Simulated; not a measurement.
# Simulated STM of Ni(100)-(3x1) missing row, part 2 of 4

Aim: Tersoff-Hamann images and vacuum spectra of Ni(100)-(3x1) missing row.

Plane-wave DFT, PBE-D3(BJ), built-in PAW (the session's first sound run).

So far, work function, upper face (eV): step 2 (relaxation) 4.63.

**3. Band densities for the images**

This step: plane-wave DFT, PBE-D3(BJ), built-in PAW; Tersoff-Hamann images.

In the Tersoff-Hamann model the current follows the density of the states between the Fermi level and the bias, at the tip's place. That density is a faint tail, so the mesh is dense, empty bands are added and converged tightly, and narrow windows give the spectrum.

input.yaml

```yaml
crystal:
  lattice:
    - [7.4670476093, 0.0, 0.0]
    - [0.0, 2.4890158698, 0.0]
    - [0.0, 0.0, 22.28]
  atoms:
    - { symbol: Ni, position: [0.1666666667, 0.5, 0.381508079], spin: 0.7 }
    - { symbol: Ni, position: [0.5000000017, 0.5, 0.381508079], spin: 0.7 }
    - { symbol: Ni, position: [0.8333333317, 0.5, 0.381508079], spin: 0.7 }
    - { symbol: Ni, position: [1.7e-09, 0.0, 0.460502693], spin: 0.7 }
    - { symbol: Ni, position: [0.3333333317, 0.0, 0.460502693], spin: 0.7 }
    - { symbol: Ni, position: [0.6666666667, 0.0, 0.460502693], spin: 0.7 }
    - { symbol: Ni, position: [0.1666666667, 0.5, 0.5365598326], spin: 0.7 }
    - { symbol: Ni, position: [0.5057428535, 0.5, 0.5396228147], spin: 0.7 }
    - { symbol: Ni, position: [0.8275904798, 0.5, 0.5396228147], spin: 0.7 }
    - { symbol: Ni, position: [0.0040999634, 0.0, 0.6109619242], spin: 0.7 }
    - { symbol: Ni, position: [0.3292333699, 0.0, 0.6109619242], spin: 0.7 }
magnetization:
  spin_polarized: true
kpoints:
  mp_grid: { grid: [8, 24, 1] }
hamiltonian:
  xc: pbe
  dispersion: d3bj
scf:
  occupations: { method: fermi_dirac, width: 0.05 }
  convergence: { dr2_threshold: 1.0e-09 }
  n_extra_bands: 23
efield:
  axis: 3
  dipole_correction: true
  ramp_position: 0.97
  ramp_width: 0.06
output:
  band_densities:
    - { e_range: [-0.3, 0] }
    - { e_range: [-1.0, 0] }
    - { e_range: [-2.0, 0] }
    - { e_range: [0, 0.3] }
    - { e_range: [0, 1.0] }
    - { e_range: [0, 2.0] }
    - { e_range: [-2.0, -1.8] }
    - { e_range: [-1.8, -1.6] }
    - { e_range: [-1.6, -1.4] }
    - { e_range: [-1.4, -1.2] }
    - { e_range: [-1.2, -1.0] }
    - { e_range: [-1.0, -0.8] }
    - { e_range: [-0.8, -0.6] }
    - { e_range: [-0.6, -0.4] }
    - { e_range: [-0.4, -0.2] }
    - { e_range: [-0.2, 0.0] }
    - { e_range: [0.0, 0.2] }
    - { e_range: [0.2, 0.4] }
    - { e_range: [0.4, 0.6] }
    - { e_range: [0.6, 0.8] }
    - { e_range: [0.8, 1.0] }
    - { e_range: [1.0, 1.2] }
    - { e_range: [1.2, 1.4] }
    - { e_range: [1.4, 1.6] }
    - { e_range: [1.6, 1.8] }
    - { e_range: [1.8, 2.0] }
  band_residual_tolerance: 0.0001
  dos: { projected: true, e_range: [-5, 4] }
  write_potential: true
  write_density: true
  volumetric_format: npy
```

The run is started by

```
dft run input.yaml --threads 4 --pin off --max-ram 12288MiB --backend cpu --events-out ev --progress --plain --runs-dir out
```

Numbers of over 12 decimals in the logs are rounded to 6 here.

Output:

```text
Warning: the band count 122 (scf.n_extra_bands) hosts the net moment |M| = 7.7000 μB (N_el = 198) but caps the reachable moment at 2·n_bands − N_el = 46.0000 μB, below the 124 bands that the automatic rule leaves for it — a moment growing past the seed, or the majority channel's smearing tail, pins there with fewer empty majority states than that count leaves; raise or omit scf.n_extra_bands unless the cap is intended
[...]
Crystal: 11 atoms, lattice volume = 414.087 Å³
Basis set: ecut = 420 eV, 8107 PW (Γ)
Bands: 122, of which v1, the nominal top of the filled ones, is band 99 counted from 1 (98 counted from 0)
Symmetry: 4 space group operations
k-points: 65 of 192
[...]
Starting moments: Σ|m| = 7.7 μB on 11 of 11 sites
[...]
SCF iter   1: F=—  HF=-64224.000202 eV  |F-HF|=—  |Δ(HF+E_count)|=         —  Δρ=3.19e-2 (↑2.53e-2 ↓3.19e-2)  dr2=1.12e1  dr2_m=2.47e0  M=9.584 μB ∫|m|=10.030 μB  β_m=1.00  ethr=3.10e-3  p=0.000 e·Å  D=1.12e-7 V/Å  ΔV_dip=-0.00 eV  dr2_dipole=2.76e-2  V_vac-E_F(+/−)=7.01/7.01 eV  ⟨swp⟩=10.3  Hψ=79744  notcnv=0  defer=554
[...]
SCF iter  20: F=-64234.797876 eV  HF=-64234.797876 eV  |F-HF|=5.75e-10  |Δ(HF+E_count)|=  2.62e-10  Δρ=3.43e-7 (↑4.83e-8 ↓3.43e-7)  dr2=7.10e-10  dr2_m=9.38e-11  M=7.634 μB ∫|m|=8.698 μB  ethr=1.00e-12  p=0.026 e·Å  D=1.13e-2 V/Å  ΔV_dip=-0.25 eV  dr2_dipole=6.72e-11  V_vac-E_F(+/−)=4.65/4.90 eV  ⟨swp⟩=15.7  Hψ=66831  notcnv=0
SCF 1 converged in 20 iterations: F = -64234.797876 eV  dr2 = 7.10e-10
[...]
solved again in the potential of the output density, not every published eigenvalue holds within its bar: in spin ↑, 502 eigenvalues moved, the lowest at band 7; the one that moved furthest (k=12, band 8), published at -101.374 eV, moved by 0.00016 eV, against a bar of 0.00012 eV; in spin ↓, 515 eigenvalues moved, the lowest at band 7; the one that moved furthest (k=12, band 8), published at -100.437 eV, moved by 0.0 [...]
[...]
NSCF: frozen V_eff on 3 k-points
efield: sawtooth ramp at fractional position 0.9700 (kept from the solve that this one continues, or follows in the run), width 0.0600; the density the first Hamiltonian is built on has a dipole p = 0.026 e·Å; the dipole correction subtracts the counter field D = 1.13e-2 V/Å, which shifts the + side's vacuum level by -0.25 eV against the − side's; the planar-averaged density in the ramp window peaks in size at 2.4e-5 e/Å³
SCF converged after 20 iterations
Magnetization: 7.6338 μB (102.8169 up, 95.1831 down)
Absolute magnetization: 8.7061 μB (∫|ρ↑−ρ↓|, with the PAW one-centre terms)
[...]
Per-site moments (μB) at R_I (Å): [(0.789667, 1.026719), (0.749600, 1.026719), (0.749600, 1.026719), (0.722133, 1.007810), (0.722133, 1.007810), (0.660793, 1.018813), (0.703533, 0.990879), (0.727757, 0.991341), (0.727757, 0.991341), (0.766958, 0.990879), (0.766958, 0.990879)]
Free energy (F): -64234.797876 eV
[...]
Internal energy: -64234.633068 eV  (E = F + TS)
E sigma→0 (E₀):  -64234.715472 eV
Entropy (-TS):   -0.164808 eV (-14.983 meV/atom)
Fermi energy:    1.917726 eV
Dipole field:    D = 0.011267 V/Å  (p = 0.025783 e·Å, saw-weighted, corrected)
Work function:   Φ+ = 4.6492 eV   Φ− = 4.9002 eV
[...]
--- Band table (eV; the first three rows and the last of 130) ---
  k-point 0 ↑: bands = [... 95 lower, 1.1362, 1.1397, 1.1947, 1.2407, 1.2761, 1.2834, 1.2892, 1.3199, ... 19 higher]
  k-point 1 ↑: bands = [... 95 lower, 1.1121, 1.1738, 1.1864, 1.2473, 1.2627, 1.2662, 1.2775, 1.3368, ... 19 higher]
  k-point 2 ↑: bands = [... 95 lower, 1.1106, 1.1268, 1.1405, 1.2258, 1.2353, 1.2422, 1.2864, 1.3166, ... 19 higher]
  k-point 64 ↓: bands = [... 95 lower, 2.2845, 2.3004, 2.3940, 2.6267, 3.7063, 3.8158, 3.8335, 3.9076, ... 19 higher]
--- Band densities, each state counted as filled ---
  window                                       electrons  max residual (eV)  cut levels
  e_range: [-0.3, 0]                 0.651042 + 5.708333             3.3e-6           0
  e_range: [-1, 0]                 12.541667 + 17.218750             3.3e-6           0
  e_range: [-2, 0]                 29.343750 + 31.354167             3.3e-6           0
  e_range: [0, 0.3]                  0.500000 + 5.026042             1.0e-5           0
  e_range: [0, 1]                    1.755208 + 8.468750             4.4e-5           0
  e_range: [0, 2]                   3.494792 + 10.541667             4.5e-5           0
  e_range: [-2, -1.8]                3.171875 + 2.432292             2.3e-6           0
  e_range: [-1.8, -1.6]              2.911458 + 2.807292             2.2e-6           0
  e_range: [-1.6, -1.4]              3.223958 + 3.031250             2.6e-6           0
  e_range: [-1.4, -1.2]              3.296875 + 2.692708             2.4e-6           0
  e_range: [-1.2, -1]                4.197917 + 3.171875             2.3e-6           0
  e_range: [-1, -0.8]                4.286458 + 3.052083             2.3e-6           0
  e_range: [-0.8, -0.6]              4.760417 + 3.119792             2.6e-6           0
  e_range: [-0.6, -0.4]              2.557292 + 3.692708             2.4e-6           0
  e_range: [-0.4, -0.2]              0.484375 + 3.380208             2.6e-6           0
  e_range: [-0.2, 0]                 0.453125 + 3.973958             3.3e-6           0
  e_range: [0, 0.2]                  0.333333 + 3.234375             1.0e-5           0
  e_range: [0.2, 0.4]                0.348958 + 3.432292             9.4e-6           0
  e_range: [0.4, 0.6]                0.427083 + 0.848958             2.4e-5           0
  e_range: [0.6, 0.8]                0.260417 + 0.552083             1.2e-5           0
  e_range: [0.8, 1]                  0.385417 + 0.401042             4.4e-5           0
  e_range: [1, 1.2]                  0.359375 + 0.458333             5.7e-6           0
  e_range: [1.2, 1.4]                0.385417 + 0.437500             1.5e-5           0
  e_range: [1.4, 1.6]                0.338542 + 0.411458             4.5e-5           0
  e_range: [1.6, 1.8]                0.406250 + 0.416667             2.2e-6           0
  e_range: [1.8, 2]                  0.250000 + 0.348958             2.1e-5           0
```

It took 9.3 min on 4 threads of Arm Neoverse V1, shared host; peak memory 6 GiB; 37 min of CPU time.

Numbers from this step:

- energy at zero smearing: -64234.7155 eV
- total moment: 7.634 μB
- work function, upper face: 4.649 eV
- work function, lower face: 4.900 eV
- dipole along the normal: 0.02578 e·Å
- decay constant at -0.3 V: 1.196 Å⁻¹
- decay constant at -1 V: 1.217 Å⁻¹
- decay constant at -2 V: 1.240 Å⁻¹
- decay constant at +0.3 V: 1.147 Å⁻¹
- decay constant at +1 V: 1.080 Å⁻¹
- decay constant at +2 V: 1.001 Å⁻¹
- step between the vacuum levels: -0.2510 eV

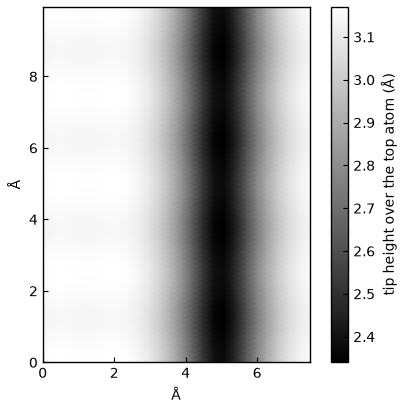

Tip height over the top atom over a1 and a2. Constant current at the density 7.317e-05 e/Å^3, sample bias +0.3 V, tip polarisation 0.4 along the up spin. The cell is repeated, with its origin at the lower left corner.

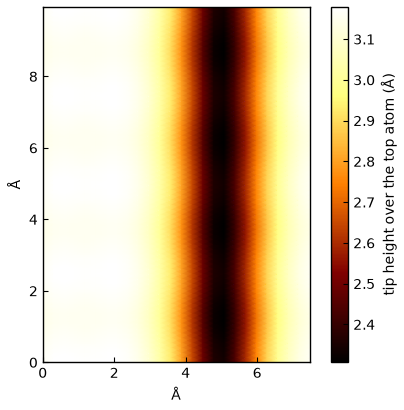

Tip height over the top atom over a1 and a2. Constant current at the density 3.095e-04 e/Å^3, sample bias +1 V. The cell is repeated, with its origin at the lower left corner.

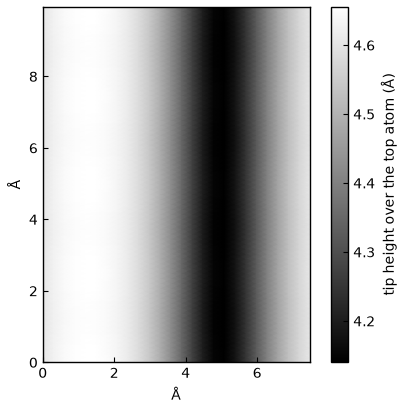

Tip height over the top atom over a1 and a2. Constant current at the density 1.234e-05 e/Å^3, sample bias +1 V. The cell is repeated, with its origin at the lower left corner.

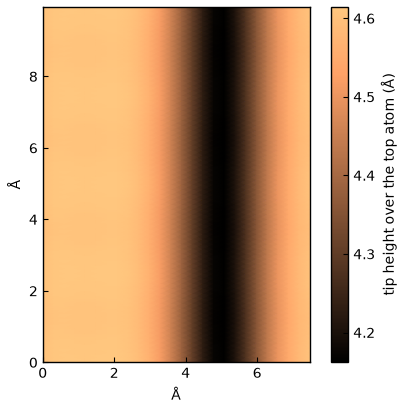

Tip height over the top atom over a1 and a2. Constant current at the density 2.440e-06 e/Å^3, sample bias -0.3 V. The cell is repeated, with its origin at the lower left corner.

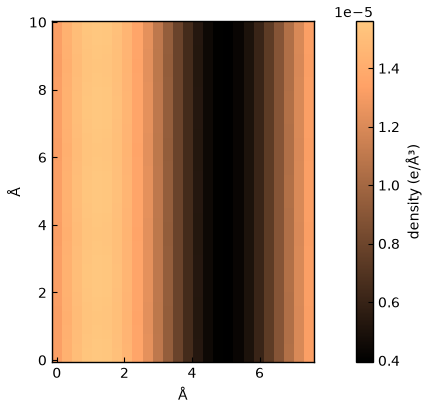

Density over a1 and a2. Constant height 4.5 Å over the top atom, sample bias -2 V. The cell is repeated, with its origin at the lower left corner.

The local density of states 4 A over the top atom by energy, zero at the Fermi level; values in e/(Å³ eV):

```
energy (eV)  mean over the cell  over Ni (atom 10)
      -1.90              2.8e-6             3.4e-6
      -1.70              5.0e-6             6.4e-6
      -1.50              6.1e-6             7.9e-6
      -1.30              9.6e-6             1.2e-5
      -1.10              2.2e-5             3.0e-5
      -0.90              2.0e-5             2.7e-5
      -0.70              2.2e-5             3.0e-5
      -0.50              3.6e-5             5.0e-5
      -0.30              2.5e-5             3.3e-5
      -0.10              2.7e-5             3.7e-5
       0.10              2.6e-5             3.5e-5
       0.30              3.2e-5             4.3e-5
       0.50              3.0e-5             3.9e-5
       0.70              4.4e-5             5.7e-5
       0.90              5.1e-5             6.6e-5
       1.10              8.1e-5             1.0e-4
       1.30              9.6e-5             1.2e-4
       1.50              6.7e-5             8.8e-5
       1.70              1.0e-4             1.3e-4
       1.90              7.0e-5             8.4e-5
```

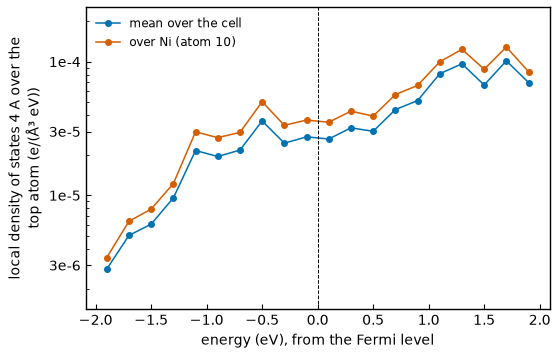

Local density of states 4 A over the top atom, plotted against energy.

Spin polarisation of the vacuum states at 4 A against energy, zero at the Fermi level:

```
energy (eV)  mean over the cell  over Ni (atom 10)
      -1.90               0.102             0.0595
      -1.70              -0.135             -0.225
      -1.50               0.336              0.371
      -1.30               0.173              0.197
      -1.10               0.613              0.652
      -0.90              0.0657             0.0926
      -0.70               0.149              0.178
      -0.50              -0.545             -0.561
      -0.30              -0.347             -0.376
      -0.10              -0.527             -0.545
       0.10              -0.196             -0.177
       0.30             0.00643             0.0368
       0.50              -0.166             -0.181
       0.70             -0.0359            -0.0547
       0.90              0.0472             0.0326
       1.10               0.245              0.268
       1.30              -0.218             -0.189
       1.50             0.00661            -0.0453
       1.70             -0.0514            -0.0337
       1.90               0.145             0.0837
```

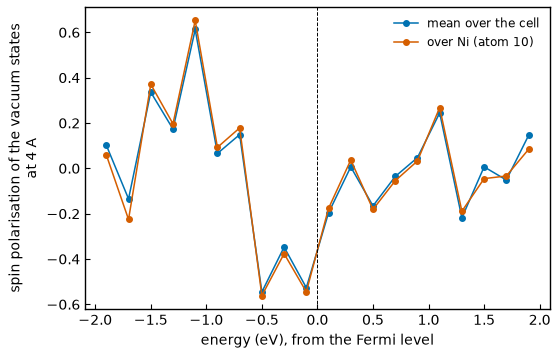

Spin polarisation of the vacuum states at 4 A against energy.

States from 0 to 2 eV. The planar mean of the window's density by height over the top atom:

```
height over the top atom (Å)  planar mean of the window's density (e/Å³)
                        1.50                                      0.0135
                        1.75                                     0.00890
                        2.00                                     0.00571
                        2.25                                     0.00360
                        2.50                                     0.00226
                        2.75                                     0.00140
                        3.00                                      8.7e-4
                        3.25                                      5.3e-4
                        3.50                                      3.2e-4
                        3.75                                      2.0e-4
                        4.00                                      1.2e-4
                        4.25                                      7.2e-5
                        4.50                                      4.4e-5
                        4.75                                      2.6e-5
                        5.00                                      1.6e-5
                        5.25                                      9.5e-6
                        5.50                                      5.7e-6
                        5.75                                      3.4e-6
                        6.00                                      2.1e-6
                        6.25                                      1.2e-6
                        6.50                                      7.4e-7
                        6.75                                      4.4e-7
                        7.00                                      2.6e-7
```

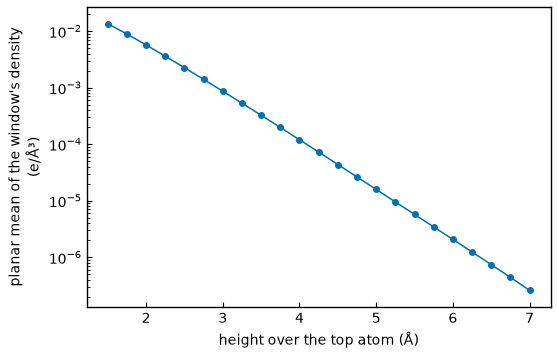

Planar mean of the window's density, plotted against height over the top atom.

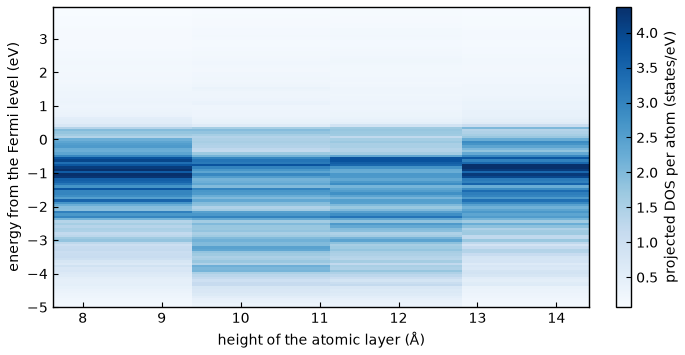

Projected DOS per atom over height of the atomic layer and energy from the Fermi level. Layers: Ni3 Ni3 Ni3 Ni2 from below.

Site moment by atom:

```
atom  site moment (μB)
 Ni1             0.790
 Ni2             0.750
 Ni3             0.750
 Ni4             0.722
 Ni5             0.722
 Ni6             0.661
 Ni7             0.704
 Ni8             0.728
 Ni9             0.728
Ni10             0.767
Ni11             0.767
```

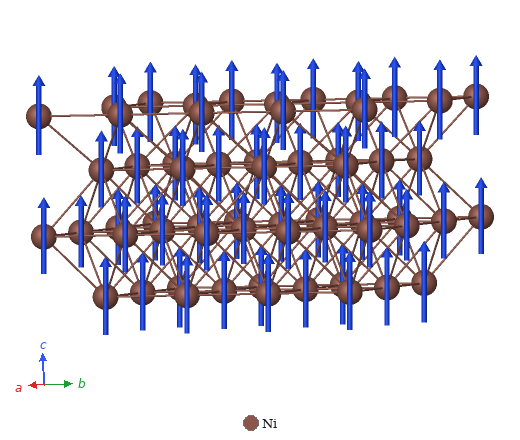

Site moment as arrows, the longest 0.790 μB. Up and down stand for the sign. Arrows give size and sign along the axis of quantisation, drawn up and down the page. 1×4×1 cells are drawn. Some periodic images of atoms are drawn too.

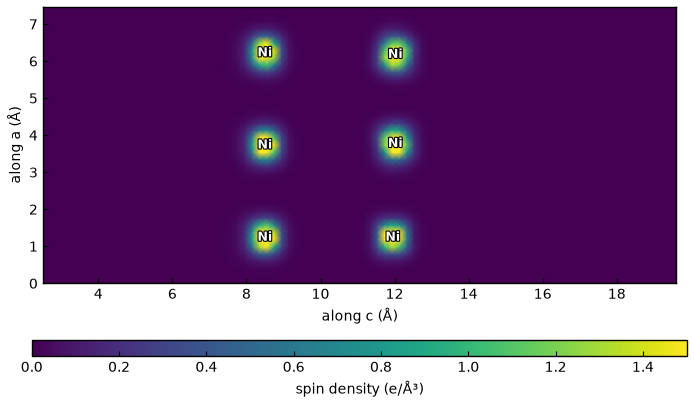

Spin density in the ca plane at fractional y = 0.500, with atoms of Ni within 0.2 Å of it. The far vacuum is left out of the map.

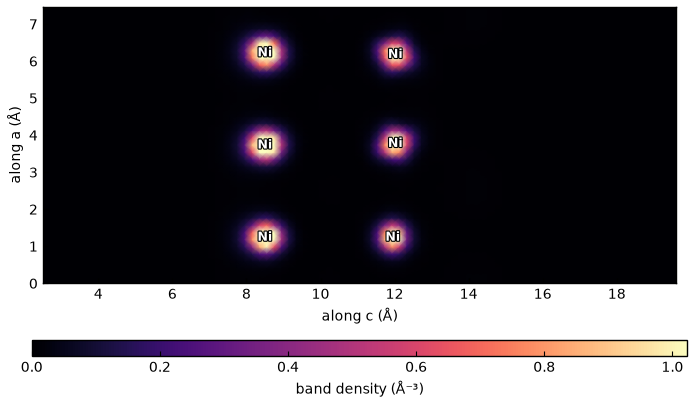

Band density in the ca plane at fractional y = 0.500, with atoms of Ni within 0.2 Å of it. The far vacuum is left out of the map.

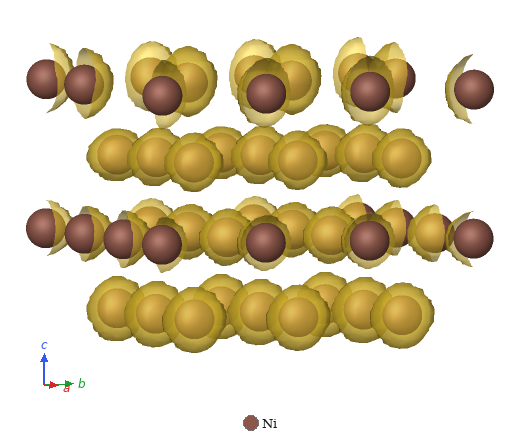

Surface of band density = 0.1 Å⁻³, which holds about 70 % of the integral of its size. 1×3×1 cells are drawn.

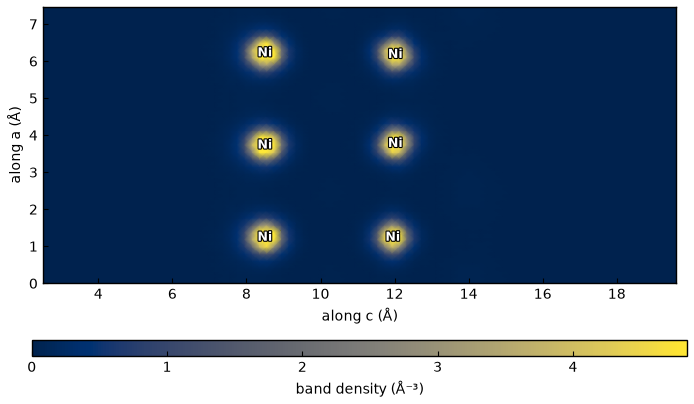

Band density in the ca plane at fractional y = 0.500, with atoms of Ni within 0.2 Å of it. The far vacuum is left out of the map.

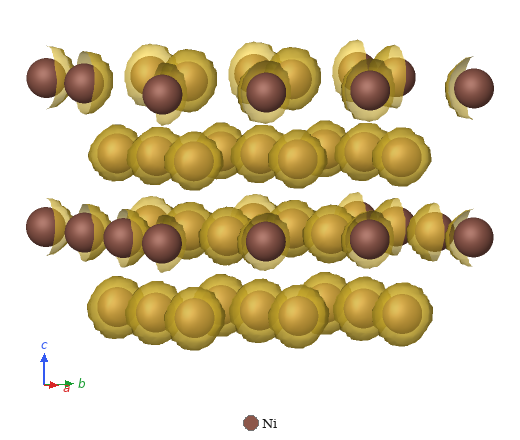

Surface of band density = 0.51 Å⁻³, which holds about 70 % of the integral of its size. 1×3×1 cells are drawn.

By hand: a state at energy E under a flat barrier decays with κ = 0.512 √(barrier in eV) Å⁻¹. For the window at +0.3 V the mean barrier is 4.65 − (+0.15) = 4.50 eV, so κ = 1.09 Å⁻¹ for states at the zone centre; the fit gives 1.15 Å⁻¹. It is larger, as for states with momentum along the surface, which decay faster.

Over the biases and setpoints the corrugation runs from 0.46 to 0.99 Å.

[end of part 2 of 4]

[Logs are printed without paths, hosts, clocks, repeated set-up lines and the standing remarks that a program may print on its own settings, such as how far it seeks lower states.]

[Hosts, paths, dates, database ids (printed as entryN), source tags and the programs' standing remarks are cut or masked in the printed files.]
